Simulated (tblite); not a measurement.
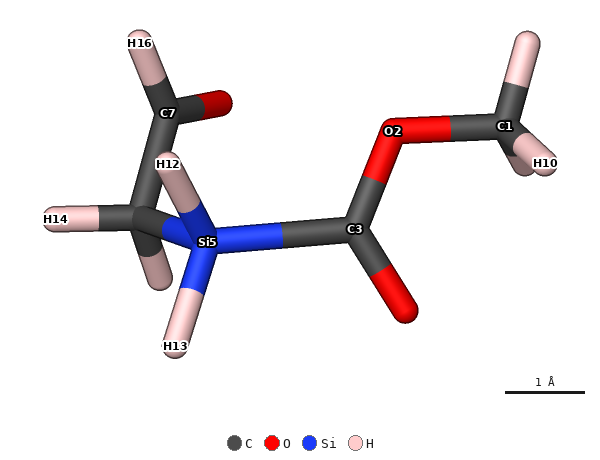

*The structure as given in the input (stick view, seen at a tilt; atoms are numbered from 1 in the order of the input).*

Bond lengths as drawn: C–C 1.50 Å, C–H 1.08 to 1.12 Å, C–O 1.23 to 1.44 Å, C–Si 1.86 to 1.90 Å and H–Si 1.49 Å.

**Run report: C4H8O3Si, geometry relaxation**

- system: C4H8O3Si
- method: GFN2-xTB geometry optimisation, gas phase (tblite 0.8.0)

**The input**
```
{"job": {"xc": "GFN2-xTB", "basis": "xTB", "kind": "relax"}, "charge": 0, "multiplicity": 1}
C      2.668000     0.888700     0.272100
O      1.435200     0.208400     0.552400
C      0.965200    -0.532000    -0.476500
O      1.484800    -0.641000    -1.584400
Si    -0.686100    -1.427200    -0.191700
C     -2.113100    -0.242400    -0.331400
C     -1.969600     0.928500     0.601400
O     -1.768100     2.076800     0.219800
H      2.954300     1.452500     1.164800
H      3.450800     0.175900     0.044400
H      2.512500     1.594100    -0.554000
H     -0.734500    -2.035400     1.164900
H     -0.908000    -2.552100    -1.139800
H     -3.050400    -0.741700    -0.099900
H     -2.190100     0.152100    -1.349200
H     -2.058500     0.703700     1.695900
```

The first line tells a small driver script what to run in tblite; the rest is the geometry in Å.

Machine: 1 CPU thread, shared host.

Launch command:
```bash
OMP_NUM_THREADS=1 python <driver script> task.json out
```

**Output**
```
step      E/eV     max force
  0    -721.90385    2.036
  1    -721.98447    2.394
  2    -722.04595    0.402
  3    -722.05797    0.409
  4    -722.07744    0.343
  5    -722.08662    0.375
  6    -722.09374    0.205
  7    -722.09774    0.154
  8    -722.10145    0.192
  9    -722.10504    0.192
 10    -722.10815    0.145
 11    -722.11061    0.149
 12    -722.11245    0.104
 13    -722.11402    0.129
 14    -722.11571    0.127
 15    -722.11767    0.139
 16    -722.11955    0.132
 17    -722.12096    0.083
 18    -722.12207    0.086
 19    -722.12331    0.084
 20    -722.12509    0.117
 21    -722.12727    0.130
 22    -722.12919    0.098
 23    -722.13047    0.075
 24    -722.13147    0.079
 25    -722.13248    0.077
 26    -722.13353    0.080
 27    -722.13450    0.080
 28    -722.13538    0.075
 29    -722.13612    0.064
 30    -722.13666    0.048
 31    -722.13698    0.046
 32    -722.13720    0.036
 33    -722.13720    0.036
 34    -722.13731    0.035
 35    -722.13764    0.051
 36    -722.13778    0.046
 37    -722.13803    0.069
 38    -722.13840    0.081
 39    -722.13864    0.061
 40    -722.13890    0.040
 41    -722.13915    0.067
 42    -722.13948    0.064
 43    -722.13979    0.055
 44    -722.14018    0.060
 45    -722.14056    0.066
 46    -722.14093    0.069
 47    -722.14129    0.043
 48    -722.14165    0.048
 49    -722.14203    0.054
 50    -722.14243    0.061
 51    -722.14279    0.050
 52    -722.14307    0.050
 53    -722.14331    0.043
 54    -722.14354    0.042
 55    -722.14381    0.049
 56    -722.14412    0.049
 57    -722.14441    0.047
 58    -722.14466    0.039
 59    -722.14488    0.037
 60    -722.14510    0.032
 61    -722.14531    0.031
 62    -722.14550    0.032
 63    -722.14569    0.040
 64    -722.14592    0.043
 65    -722.14618    0.052
 66    -722.14646    0.058
 67    -722.14671    0.041
 68    -722.14690    0.032
 69    -722.14703    0.023
 70    -722.14714    0.028
 71    -722.14724    0.061
 72    -722.14737    0.034
 73    -722.14754    0.030
 74    -722.14768    0.027
 75    -722.14774    0.023
 76    -722.14784    0.020
 77    -722.14793    0.026
 78    -722.14802    0.024
 79    -722.14807    0.018
 80    -722.14812    0.019
 81    -722.14816    0.021
 82    -722.14823    0.023
 83    -722.14831    0.022
 84    -722.14838    0.022
 85    -722.14846    0.019
 86    -722.14853    0.023
 87    -722.14861    0.023
 88    -722.14866    0.015
 89    -722.14869    0.014
 90    -722.14871    0.013
 91    -722.14875    0.018
 92    -722.14882    0.025
 93    -722.14891    0.027
 94    -722.14898    0.025
 95    -722.14906    0.025
 96    -722.14914    0.025
 97    -722.14923    0.025
 98    -722.14932    0.021
 99    -722.14938    0.019
100    -722.14944    0.021
101    -722.14951    0.024
102    -722.14962    0.026
103    -722.14977    0.033
104    -722.14997    0.045
105    -722.15024    0.059
106    -722.15064    0.068
107    -722.15114    0.058
108    -722.15152    0.042
109    -722.15174    0.040
110    -722.15188    0.025
111    -722.15197    0.019
112    -722.15206    0.021
113    -722.15212    0.035
114    -722.15222    0.030
115    -722.15232    0.026
116    -722.15254    0.020
117    -722.15271    0.022
118    -722.15298    0.028
119    -722.15312    0.028
120    -722.15322    0.062
121    -722.15339    0.034
122    -722.15352    0.022
123    -722.15366    0.017
124    -722.15375    0.024
125    -722.15382    0.018
126    -722.15387    0.015
127    -722.15391    0.012
128    -722.15393    0.012
129    -722.15395    0.014
130    -722.15397    0.012
131    -722.15400    0.012
132    -722.15402    0.013
133    -722.15404    0.012
134    -722.15406    0.011
135    -722.15408    0.011
136    -722.15410    0.010
137    -722.15411    0.011
138    -722.15413    0.012
139    -722.15417    0.016
140    -722.15421    0.025
141    -722.15426    0.027
142    -722.15430    0.021
143    -722.15434    0.022
144    -722.15439    0.022
145    -722.15444    0.018
146    -722.15450    0.020
147    -722.15456    0.018
148    -722.15461    0.016
149    -722.15466    0.019
150    -722.15471    0.020
151    -722.15477    0.017
152    -722.15482    0.018
153    -722.15486    0.014
154    -722.15489    0.010
155    -722.15491    0.011
156    -722.15493    0.017
157    -722.15496    0.022
158    -722.15500    0.024
159    -722.15503    0.018
160    -722.15507    0.012
161    -722.15510    0.012
162    -722.15513    0.017
163    -722.15517    0.020
164    -722.15523    0.024
165    -722.15532    0.029
166    -722.15545    0.033
167    -722.15559    0.026
168    -722.15571    0.025
169    -722.15578    0.032
170    -722.15580    0.056
171    -722.15596    0.034
172    -722.15608    0.029
173    -722.15625    0.033
174    -722.15641    0.034
175    -722.15660    0.036
176    -722.15671    0.049
177    -722.15687    0.024
178    -722.15695    0.016
179    -722.15702    0.014
180    -722.15708    0.017
181    -722.15712    0.018
182    -722.15716    0.020
183    -722.15720    0.016
184    -722.15724    0.013
185    -722.15726    0.010
186    -722.15728    0.010
187    -722.15729    0.008
188    -722.15731    0.007
189    -722.15732    0.008
190    -722.15733    0.007
191    -722.15734    0.007
192    -722.15734    0.007
193    -722.15735    0.008
194    -722.15737    0.007
195    -722.15739    0.008
196    -722.15740    0.007
197    -722.15741    0.009
198    -722.15743    0.010
199    -722.15744    0.010
200    -722.15746    0.014
201    -722.15748    0.015
202    -722.15751    0.013
203    -722.15753    0.014
204    -722.15754    0.012
205    -722.15756    0.012
206    -722.15759    0.012
207    -722.15761    0.012
208    -722.15764    0.010
209    -722.15766    0.011
210    -722.15768    0.011
211    -722.15770    0.016
212    -722.15772    0.012
213    -722.15773    0.005
214    -722.15774    0.005
215    -722.15775    0.005
216    -722.15775    0.005
217    -722.15776    0.007
218    -722.15776    0.008
219    -722.15777    0.008
220    -722.15777    0.008
221    -722.15778    0.006
222    -722.15778    0.007
223    -722.15779    0.006
224    -722.15779    0.009
225    -722.15780    0.009
226    -722.15782    0.010
227    -722.15783    0.011
228    -722.15785    0.010
229    -722.15787    0.008
230    -722.15788    0.007
231    -722.15789    0.006
232    -722.15790    0.006
233    -722.15790    0.005
234    -722.15790    0.003
```

**Trajectory as extended XYZ (Å, eV, eV/Å), 7 of the 12 frames kept, from step=0 to step=234**
```
16
Properties=species:S:1:pos:R:3:forces:R:3 step=0 energy=-721.90385
C     2.6680    0.8887    0.2721   -0.3290   0.4810   0.3490
O     1.4352    0.2084    0.5524    0.2300  -0.4870  -1.1250
C     0.9652   -0.5320   -0.4765    0.4550   0.1250  -0.9390
O     1.4848   -0.6410   -1.5844   -0.1380   0.4590   1.5610
Si   -0.6861   -1.4272   -0.1917    0.2230  -1.5280   0.6700
C    -2.1131   -0.2424   -0.3314   -0.7990   1.3310   0.1160
C    -1.9696    0.9285    0.6014    0.2240   1.5680  -0.6180
O    -1.7681    2.0768    0.2198   -0.2540  -1.8840   0.7290
H     2.9543    1.4525    1.1648   -0.2310  -0.1480  -0.0410
H     3.4508    0.1759    0.0444    0.0800  -0.1580  -0.2380
H     2.5125    1.5941   -0.5540    0.1220  -0.2510   0.0410
H    -0.7345   -2.0354    1.1649    0.1340   0.2160  -0.1890
H    -0.9080   -2.5521   -1.1398    0.2220   0.4510   0.1020
H    -3.0504   -0.7417   -0.0999    0.0150  -0.1610   0.0790
H    -2.1901    0.1521   -1.3492    0.0180  -0.0120   0.0400
H    -2.0585    0.7037    1.6959    0.0280   0.0000  -0.5370
16
Properties=species:S:1:pos:R:3:forces:R:3 step=42 energy=-722.13948
C     2.5855    0.8784    0.2955   -0.0180   0.0130   0.0110
O     1.3858    0.1243    0.4441   -0.0010  -0.0280   0.0230
C     0.9534   -0.5633   -0.6141   -0.0030   0.0360  -0.0010
O     1.5211   -0.5928   -1.6759    0.0240   0.0020  -0.0270
Si   -0.6767   -1.4638   -0.1553   -0.0110   0.0240  -0.0120
C    -2.1289   -0.2122   -0.3208   -0.0090   0.0030  -0.0090
C    -1.9177    0.9433    0.5849    0.0040  -0.0490   0.0130
O    -1.4888    2.0170    0.2639    0.0390   0.0340  -0.0380
H     2.7508    1.3784    1.2458    0.0020   0.0050   0.0080
H     3.4184    0.2146    0.0577    0.0030  -0.0200  -0.0060
H     2.4751    1.6086   -0.5068   -0.0270   0.0110  -0.0230
H    -0.5533   -1.8978    1.2363   -0.0160  -0.0270   0.0120
H    -0.9163   -2.5530   -1.1011    0.0050  -0.0010   0.0190
H    -3.0482   -0.7286   -0.0520   -0.0050  -0.0100   0.0000
H    -2.1942    0.1283   -1.3549    0.0180   0.0070   0.0100
H    -2.1734    0.7274    1.6414   -0.0050   0.0020   0.0210
16
Properties=species:S:1:pos:R:3:forces:R:3 step=85 energy=-722.14846
C     2.5074    0.9006    0.3142   -0.0100  -0.0040  -0.0060
O     1.3811    0.0429    0.4761   -0.0090  -0.0010   0.0110
C     0.9241   -0.5817   -0.6103   -0.0010   0.0040   0.0050
O     1.4369   -0.5091   -1.6980   -0.0030  -0.0060   0.0120
Si   -0.6852   -1.5195   -0.1479    0.0070   0.0150  -0.0090
C    -2.0956   -0.2176   -0.3147    0.0080   0.0040   0.0110
C    -1.7909    0.9424    0.5570    0.0080   0.0080   0.0010
O    -1.1945    1.9289    0.2188   -0.0030  -0.0070  -0.0110
H     2.6675    1.3856    1.2734   -0.0080  -0.0160  -0.0010
H     3.3834    0.3175    0.0233   -0.0030   0.0000  -0.0030
H     2.2980    1.6412   -0.4590    0.0010   0.0080  -0.0070
H    -0.5748   -1.9755    1.2381    0.0000   0.0040  -0.0060
H    -0.9490   -2.5976   -1.0992    0.0080   0.0050   0.0010
H    -3.0403   -0.6760   -0.0304    0.0070   0.0090  -0.0090
H    -2.1381    0.1042   -1.3561   -0.0070  -0.0120   0.0120
H    -2.1376    0.8226    1.6032    0.0040  -0.0110  -0.0020
16
Properties=species:S:1:pos:R:3:forces:R:3 step=127 energy=-722.15391
C     2.3681    0.9520    0.3671    0.0050  -0.0010  -0.0010
O     1.2619    0.0610    0.4771   -0.0010   0.0000   0.0050
C     0.9337   -0.6579   -0.5987   -0.0020   0.0040  -0.0050
O     1.5557   -0.6614   -1.6293    0.0050  -0.0030  -0.0010
Si   -0.7005   -1.5752   -0.1935    0.0040  -0.0020  -0.0020
C    -2.0617   -0.2168   -0.2807    0.0000  -0.0010   0.0040
C    -1.6108    0.9831    0.4658   -0.0040   0.0040   0.0040
O    -1.0998    1.9541   -0.0230    0.0010  -0.0060  -0.0030
H     2.6217    1.2583    1.3784    0.0010  -0.0010   0.0070
H     3.2090    0.4467   -0.1106    0.0060  -0.0060  -0.0090
H     2.0792    1.8172   -0.2316   -0.0040   0.0080   0.0020
H    -0.6032   -2.0916    1.1726   -0.0010  -0.0020  -0.0030
H    -0.9957   -2.6006   -1.1911    0.0080  -0.0050   0.0040
H    -2.9787   -0.6117    0.1507   -0.0090   0.0050  -0.0020
H    -2.2304    0.0415   -1.3267   -0.0040   0.0040   0.0030
H    -1.7562    0.9102    1.5619   -0.0050   0.0020  -0.0030
16
Properties=species:S:1:pos:R:3:forces:R:3 step=148 energy=-722.15461
C     2.3609    0.9591    0.3730    0.0020   0.0020   0.0060
O     1.2482    0.0740    0.4704    0.0090   0.0080  -0.0080
C     0.9394   -0.6664   -0.5966    0.0110  -0.0020   0.0120
O     1.5842   -0.7024   -1.6124    0.0030   0.0130   0.0040
Si   -0.7007   -1.5762   -0.1994   -0.0070   0.0010   0.0030
C    -2.0654   -0.2191   -0.2712    0.0010  -0.0090  -0.0050
C    -1.6042    0.9928    0.4496   -0.0100  -0.0050  -0.0030
O    -1.0881    1.9495   -0.0615    0.0020   0.0020  -0.0010
H     2.6569    1.2025    1.3902    0.0020  -0.0090   0.0050
H     3.1767    0.4757   -0.1668   -0.0020  -0.0040  -0.0090
H     2.0576    1.8626   -0.1583   -0.0060   0.0020  -0.0050
H    -0.6106   -2.1066    1.1618    0.0050   0.0020   0.0050
H    -0.9826   -2.5981   -1.2040   -0.0120  -0.0040  -0.0030
H    -2.9724   -0.6111    0.1835   -0.0050   0.0060  -0.0080
H    -2.2566    0.0271   -1.3162    0.0010  -0.0030   0.0010
H    -1.7507    0.9457    1.5465    0.0050   0.0010   0.0070
16
Properties=species:S:1:pos:R:3:forces:R:3 step=191 energy=-722.15734
C     2.3885    0.9514    0.3800   -0.0010   0.0000   0.0000
O     1.2796    0.0617    0.4845   -0.0010   0.0000  -0.0010
C     0.9363   -0.6575   -0.5860   -0.0010   0.0030   0.0000
O     1.5433   -0.6727   -1.6254    0.0030  -0.0040   0.0050
Si   -0.6942   -1.5698   -0.1535    0.0010   0.0030  -0.0010
C    -2.0693   -0.2298   -0.3048   -0.0010   0.0030  -0.0010
C    -1.6419    0.9942    0.4151   -0.0020   0.0010   0.0010
O    -1.0929    1.9383   -0.0856    0.0020   0.0000   0.0010
H     2.8630    0.9876    1.3585    0.0020   0.0000  -0.0070
H     3.0837    0.5872   -0.3784   -0.0030   0.0050   0.0030
H     2.0223    1.9405    0.0999   -0.0010  -0.0040  -0.0010
H    -0.6028   -2.0289    1.2330    0.0010  -0.0010   0.0010
H    -0.9707   -2.6398   -1.1086   -0.0010  -0.0010  -0.0020
H    -2.9927   -0.6206    0.1167    0.0000   0.0040  -0.0020
H    -2.2159   -0.0021   -1.3611    0.0020  -0.0040  -0.0010
H    -1.8439    0.9692    1.5042    0.0000  -0.0030   0.0040
16
Properties=species:S:1:pos:R:3:forces:R:3 step=234 energy=-722.15790
C     2.3703    0.9672    0.3675    0.0000  -0.0010   0.0000
O     1.2649    0.0734    0.4765   -0.0010   0.0010  -0.0020
C     0.9479   -0.6868   -0.5732    0.0000  -0.0010  -0.0010
O     1.5799   -0.7448   -1.5961   -0.0020   0.0000   0.0020
Si   -0.6967   -1.5757   -0.1448    0.0000   0.0020   0.0000
C    -2.0531   -0.2195   -0.3176   -0.0010   0.0000   0.0000
C    -1.6347    0.9942    0.4249    0.0010  -0.0020   0.0010
O    -1.0791    1.9454   -0.0545    0.0000   0.0000   0.0000
H     2.9024    0.9460    1.3166    0.0000   0.0000   0.0010
H     3.0203    0.6501   -0.4495    0.0010   0.0010   0.0000
H     1.9873    1.9696    0.1707    0.0000  -0.0010   0.0000
H    -0.6217   -2.0254    1.2458    0.0010   0.0000   0.0020
H    -0.9798   -2.6512   -1.0920    0.0000   0.0020  -0.0010
H    -2.9899   -0.6051    0.0784   -0.0010  -0.0010   0.0000
H    -2.1733    0.0186   -1.3750    0.0020  -0.0010  -0.0010
H    -1.8523    0.9531    1.5107    0.0010   0.0000   0.0000
```

**Results in brief**

| quantity | value |
| --- | --- |
| outcome | converged |
| total energy | −722.1579 eV |
| wall time | 1.5 s |
| peak memory | 0.18 GiB |

Hardware used: one thread of Arm Neoverse V1. The machine was shared with other jobs.
